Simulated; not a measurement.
**FGeH3O: molecular dynamics**

Aim: follow the molecule's vibrations and see whether its bonds hold. The start is relaxed first. Runs: 150 steps of 0.25 fs under a Nosé-Hoover thermostat at 100 K; 150 steps of 0.25 fs at constant energy, with velocities drawn for 400 K. SMILES of the start: [OH][GeH2][F].

Method: RKS PBE0/def2-SVP.

## Step 1: The structure to begin with

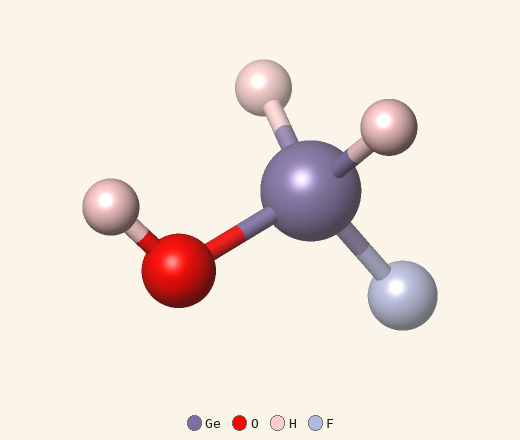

The starting structure, seen from a chosen angle (germanium purple, oxygen red, hydrogen pink, fluorine light blue).

Structure file:

```xyz
6

Ge    0.0000    0.0000    0.0000
O     0.0000    0.0000    1.7700
H    -0.9095   -0.2814    2.1071
F     1.5842    0.0000   -0.5594
H    -0.7300    1.2648   -0.5162
H    -0.7300   -1.2648   -0.5162
```

## Step 2: Relaxing the start

File input.yaml:

```yaml
crystal:
  periodic: [false, false, false]
  atoms:
    - { symbol: Ge, position_ang: [0.0, 0.0, 0.0] }
    - { symbol: O, position_ang: [0.0, 0.0, 1.77] }
    - { symbol: H, position_ang: [-0.9095, -0.2814, 2.1071] }
    - { symbol: F, position_ang: [1.5842, 0.0, -0.5594] }
    - { symbol: H, position_ang: [-0.73, 1.2648, -0.5162] }
    - { symbol: H, position_ang: [-0.73, -1.2648, -0.5162] }
basis:
  gaussian: { orbitals: def2-SVP }
hamiltonian:
  xc: pbe0
relax:
  f_tol: 0.02
  max_steps: 40
```

The run is started by

```
$ dft run input.yaml --threads 1 --pin off --max-ram 2048MiB --backend cpu --events-out ev --progress --plain --runs-dir out
```

The log of the run, shortened:

```text
Warning: RAYON_NUM_THREADS=1 ignored (pool sized by the plan → 1); use --threads N
[...]
Functional definition: PBE0
[...]
780 factors; integrals over basis functions are off by at most 3.3e-4 eV
[...]
mean field -61309.25710449 eV, -2253.0736416831 hartree, gradient 1.5e-5 eV, S^2 0.000000; 0 other end points of the search recorded, 0 dependent functions left out
[...]
reference -61309.25712620 eV, -2253.0736424806 hartree; 26, 26 occupied and 49, 49 virtual orbitals, 780 factors
relax step   1: F+E_penalty+E_count = -61309.25710449 eV  Δ(F+E_penalty+E_count) = +0.000e0 eV  max|allowed force component| = 2.491e0 eV/Å  Δτ_max = 0.0000 Å  (25 SCF iters, accepted)
[...]
relax step   4: F+E_penalty+E_count = -61309.41989110 eV  Δ(F+E_penalty+E_count) = -8.421e-3 eV  max|allowed force component| = 5.093e-1 eV/Å  Δτ_max = 0.0972 Å  (27 SCF iters, accepted)
[...]
relax step   7: F+E_penalty+E_count = -61309.39593760 eV  Δ(F+E_penalty+E_count) = +8.479e-2 eV  max|allowed force component| = 2.653e0 eV/Å  Δτ_max = 0.1837 Å  (32 SCF iters, rejected (line search))
[...]
relax step  10: F+E_penalty+E_count = -61309.52236565 eV  Δ(F+E_penalty+E_count) = -2.774e-3 eV  max|allowed force component| = 1.273e-1 eV/Å  Δτ_max = 0.1065 Å  (26 SCF iters, accepted)
[...]
relax step  11: F+E_penalty+E_count = -61309.52697103 eV  Δ(F+E_penalty+E_count) = -4.605e-3 eV  max|allowed force component| = 4.388e-2 eV/Å  Δτ_max = 0.0413 Å  (27 SCF iters, accepted)
[...]
relax step  12: F+E_penalty+E_count = -61309.52723927 eV  Δ(F+E_penalty+E_count) = -2.682e-4 eV  max|allowed force component| = 5.710e-3 eV/Å  Δτ_max = 0.0083 Å  (28 SCF iters, accepted)
780 factors; integrals over basis functions are off by at most 5.8e-4 eV
[...]
mean field -61309.52723927 eV, -2253.0835689532 hartree, gradient 1.1e-5 eV, S^2 0.000000; 1 other end points of the search recorded, 0 dependent functions left out
[...]
reference -61309.52726076 eV, -2253.0835697426 hartree; 26, 26 occupied and 49, 49 virtual orbitals, 780 factors
Total energy: -61309.52726076 eV, -2253.0835697426 hartree
Atom 0 at    -0.180348     0.047472    -0.042538 Å, force     0.002902    -0.001712     0.000387 eV/Å
Atom 1 at    -0.478907     0.234333     1.683714 Å, force     0.000832    -0.000717     0.002234 eV/Å
Atom 2 at    -0.255860    -0.545928     2.203062 Å, force     0.000894     0.002626    -0.005710 eV/Å
Atom 3 at     1.535945    -0.144355    -0.266935 Å, force    -0.001251    -0.001123     0.003390 eV/Å
Atom 4 at    -0.600164     1.365309    -0.688976 Å, force    -0.002291     0.003559     0.000210 eV/Å
Atom 5 at    -0.805966    -1.238231    -0.603028 Å, force    -0.001086    -0.002634    -0.000511 eV/Å
Dipole moment:    -0.319449    -0.233877    -0.012399 e Å
```

It took 32 s on 1 thread of Arm Neoverse V1, shared host; peak memory 0.14 GiB.

Relaxation path:

| step | energy from step 1 (eV) | largest force component (eV/Å) |
| --- | --- | --- |
| 1 | 0.0000 | 2.4914 |
| 2 | -0.1288 | 0.8739 |
| 3 | -0.1544 | 0.2147 |
| 4 | -0.1628 | 0.5093 |
| 5 | -0.1754 | 0.3520 |
| 6 | -0.2236 | 0.1751 |
| 7x | -0.1388 | 2.6525 |
| 8 | -0.2463 | 0.1581 |
| 9 | -0.2625 | 0.1790 |
| 10 | -0.2653 | 0.1273 |
| 11 | -0.2699 | 0.0439 |
| 12 | -0.2701 | 0.0057 |

Step 1 is the start. 1 step was tried and not accepted (7; marked x where the table lists them).

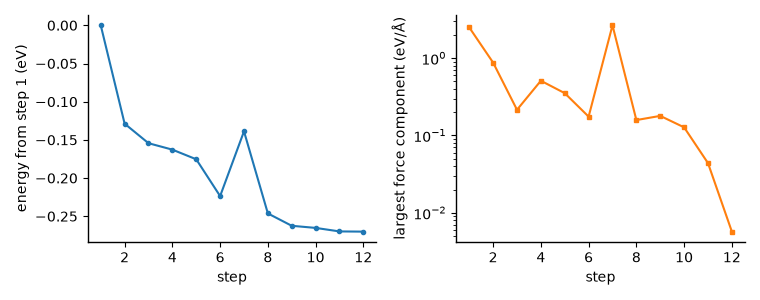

How energy and force went from step to step.

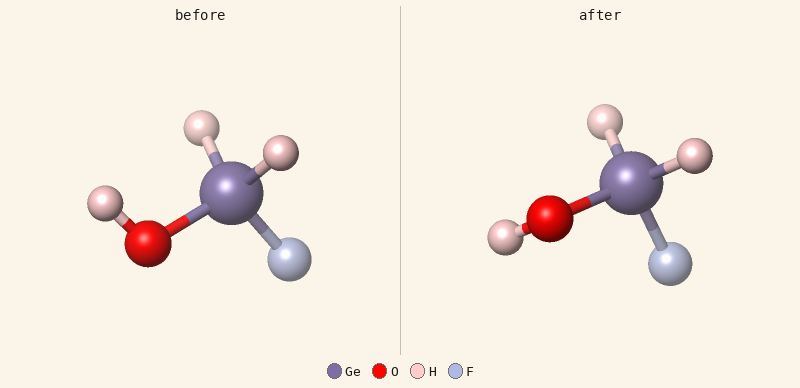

The structure before (left) and after (right), drawn at the same scale.

After: Bond lengths: Ge1–O2 1.762 Å, O2–H3 0.963 Å, Ge1–F4 1.741 Å, Ge1–H5 1.527 Å, Ge1–H6 1.536 Å. Angles: Ge1–O2–H3 113.8°, O2–Ge1–F4 107.8°, O2–Ge1–H5 106.1°, O2–Ge1–H6 112.2°, F4–Ge1–H5 108.2°, F4–Ge1–H6 105.2°, H5–Ge1–H6 117.1°.

## Step 3: Run 1

150 steps of 0.25 fs under a Nosé-Hoover thermostat at 100 K, from the relaxed start.

File input.yaml:

```yaml
crystal:
  periodic: [false, false, false]
  atoms:
    - { symbol: Ge, position_ang: [-0.180348, 0.047472, -0.042538] }
    - { symbol: O, position_ang: [-0.478907, 0.234333, 1.683714] }
    - { symbol: H, position_ang: [-0.25586, -0.545928, 2.203062] }
    - { symbol: F, position_ang: [1.535945, -0.144355, -0.266935] }
    - { symbol: H, position_ang: [-0.600164, 1.365309, -0.688976] }
    - { symbol: H, position_ang: [-0.805966, -1.238231, -0.603028] }
basis:
  gaussian: { orbitals: def2-SVP }
hamiltonian:
  xc: pbe0
md:
  timestep: 0.25
  n_steps: 150
  ensemble: nvt_nose_hoover
  temperature: 100.0
  initial_velocities: maxwell_boltzmann
  seed: 182982
  nose_hoover: { tau: 100.0, chain_length: 3 }
```

The run is started by

```
$ dft run input.yaml --threads 1 --pin off --max-ram 2048MiB --backend cpu --events-out ev --progress --plain --runs-dir out
```

The log of the run, shortened:

```text
Warning: RAYON_NUM_THREADS=1 ignored (pool sized by the plan → 1); use --threads N
[...]
Functional definition: PBE0
[...]
782 factors; integrals over basis functions are off by at most 3.3e-4 eV
[...]
mean field -61309.52725297 eV, -2253.0835694565 hartree, gradient 2.4e-5 eV, S^2 0.000000; 0 other end points of the search recorded, 0 dependent functions left out
[...]
reference -61309.52727448 eV, -2253.0835702470 hartree; 26, 26 occupied and 49, 49 virtual orbitals, 782 factors
md step     0: t =     0.00 fs  T =   100.0 K  F+E_penalty+E_count = -61309.52725297 eV  E_kin = 0.051704 eV  conserved = -61309.47554897 eV  (24 SCF iters)
[...]
md step    19: t =     4.75 fs  T =    61.2 K  F+E_penalty+E_count = -61309.50716360 eV  E_kin = 0.031648 eV  conserved = -61309.47552610 eV  (23 SCF iters)
[...]
md step    38: t =     9.50 fs  T =    18.7 K  F+E_penalty+E_count = -61309.48513987 eV  E_kin = 0.009678 eV  conserved = -61309.47551208 eV  (20 SCF iters)
[...]
md step    57: t =    14.25 fs  T =    31.1 K  F+E_penalty+E_count = -61309.49146987 eV  E_kin = 0.016066 eV  conserved = -61309.47550980 eV  (19 SCF iters)
[...]
md step    74: t =    18.50 fs  T =    58.5 K  F+E_penalty+E_count = -61309.50545669 eV  E_kin = 0.030253 eV  conserved = -61309.47550321 eV  (19 SCF iters)
md step    75: t =    18.75 fs  T =    59.5 K  F+E_penalty+E_count = -61309.50595375 eV  E_kin = 0.030769 eV  conserved = -61309.47549971 eV  (19 SCF iters)
```

## Step 4: More of the same log: dynamics from the start

Output, continued, shortened:

```text
md step    76: t =    19.00 fs  T =    61.1 K  F+E_penalty+E_count = -61309.50676439 eV  E_kin = 0.031596 eV  conserved = -61309.47549897 eV  (19 SCF iters)
[...]
md step    94: t =    23.50 fs  T =    72.5 K  F+E_penalty+E_count = -61309.51226031 eV  E_kin = 0.037466 eV  conserved = -61309.47551025 eV  (19 SCF iters)
[...]
md step   112: t =    28.00 fs  T =    45.1 K  F+E_penalty+E_count = -61309.49778248 eV  E_kin = 0.023327 eV  conserved = -61309.47550339 eV  (20 SCF iters)
[...]
md step   130: t =    32.50 fs  T =    26.4 K  F+E_penalty+E_count = -61309.48783649 eV  E_kin = 0.013655 eV  conserved = -61309.47550126 eV  (20 SCF iters)
[...]
md step   148: t =    37.00 fs  T =    42.2 K  F+E_penalty+E_count = -61309.49573371 eV  E_kin = 0.021807 eV  conserved = -61309.47552112 eV  (21 SCF iters)
[...]
md step   149: t =    37.25 fs  T =    44.2 K  F+E_penalty+E_count = -61309.49678616 eV  E_kin = 0.022874 eV  conserved = -61309.47552784 eV  (22 SCF iters)
[...]
md step   150: t =    37.50 fs  T =    46.0 K  F+E_penalty+E_count = -61309.49770117 eV  E_kin = 0.023806 eV  conserved = -61309.47553389 eV  (25 SCF iters)
Total energy: -61309.49772265 eV, -2253.0824842374 hartree
Atom 0 at    -0.188352     0.045163    -0.053749 Å, force     0.339314     0.302454     0.767198 eV/Å
Atom 1 at    -0.456797     0.232871     1.704841 Å, force    -0.073601     0.242063    -0.835006 eV/Å
Atom 2 at    -0.192029    -0.538181     2.207479 Å, force     0.082984    -0.271843     0.147334 eV/Å
Atom 3 at     1.545137    -0.137430    -0.242135 Å, force    -0.369689    -0.168190    -0.068711 eV/Å
Atom 4 at    -0.525109     1.389461    -0.703981 Å, force    -0.113187    -0.091108     0.048300 eV/Å
Atom 5 at    -0.892306    -1.211082    -0.587397 Å, force     0.134178    -0.013376    -0.059115 eV/Å
Dipole moment:    -0.328530    -0.250913    -0.066417 e Å
```

Wall time 5.4 min (1 thread of Arm Neoverse V1, shared host); peak memory 0.14 GiB.

## Step 5: What the atoms did

The trajectory, every 6 steps (energies from step 0):

| time (fs) | T (K) | potential energy change (meV/atom) | conserved energy change (meV/atom) |
| --- | --- | --- | --- |
| 0.0 | 100 | 0.0 | 0.00 |
| 1.5 | 87 | 1.1 | 0.01 |
| 3.0 | 74 | 2.3 | 0.01 |
| 4.5 | 64 | 3.1 | 0.00 |
| 6.0 | 47 | 4.6 | 0.01 |
| 7.5 | 39 | 5.3 | 0.00 |
| 9.0 | 26 | 6.4 | 0.00 |
| 10.5 | 9 | 7.9 | 0.01 |
| 12.0 | 17 | 7.2 | 0.00 |
| 13.5 | 28 | 6.2 | 0.00 |
| 15.0 | 37 | 5.5 | 0.01 |
| 16.5 | 53 | 4.1 | 0.00 |
| 18.0 | 58 | 3.7 | 0.01 |
| 19.5 | 66 | 3.0 | 0.01 |
| 21.0 | 84 | 1.5 | 0.00 |
| 22.5 | 80 | 1.8 | 0.00 |
| 24.0 | 70 | 2.7 | 0.01 |
| 25.5 | 63 | 3.3 | 0.00 |
| 27.0 | 48 | 4.6 | 0.01 |
| 28.5 | 47 | 4.8 | 0.01 |
| 30.0 | 47 | 4.8 | 0.00 |
| 31.5 | 31 | 6.2 | 0.01 |
| 33.0 | 27 | 6.5 | 0.01 |
| 34.5 | 33 | 6.0 | 0.00 |
| 36.0 | 35 | 5.9 | 0.01 |
| 37.5 | 46 | 4.9 | 0.00 |

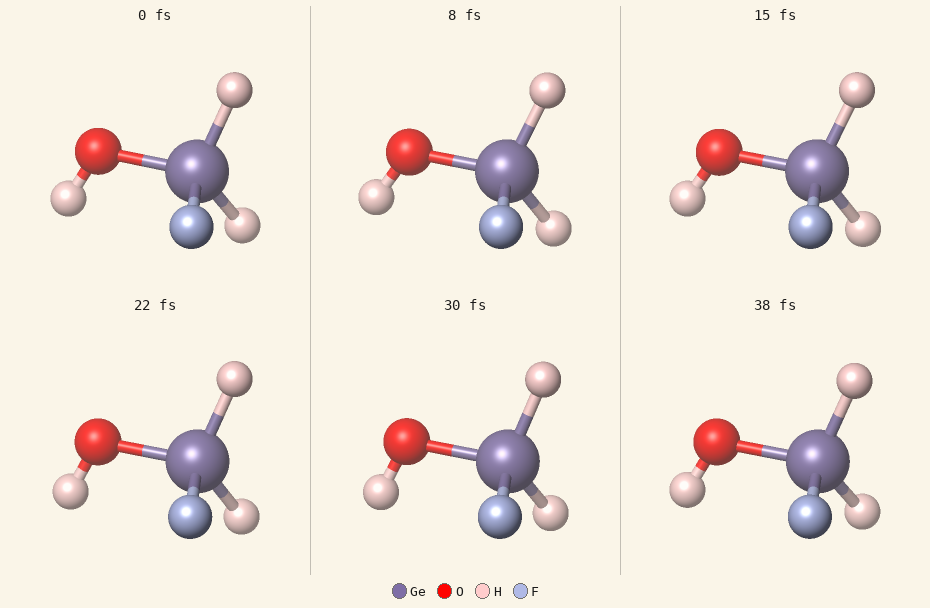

Six frames of the run, seen from a chosen angle. Sticks join atoms within a bonding distance in each frame.

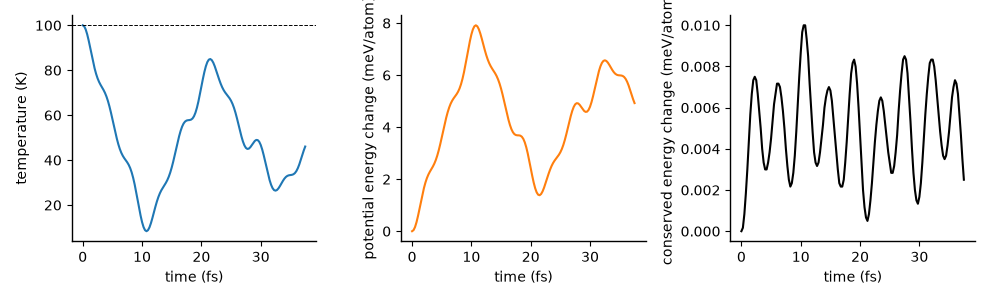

Traces against time; each panel has its own scale. The dashed line is the set temperature.

(Continued in part 2 of 2.)
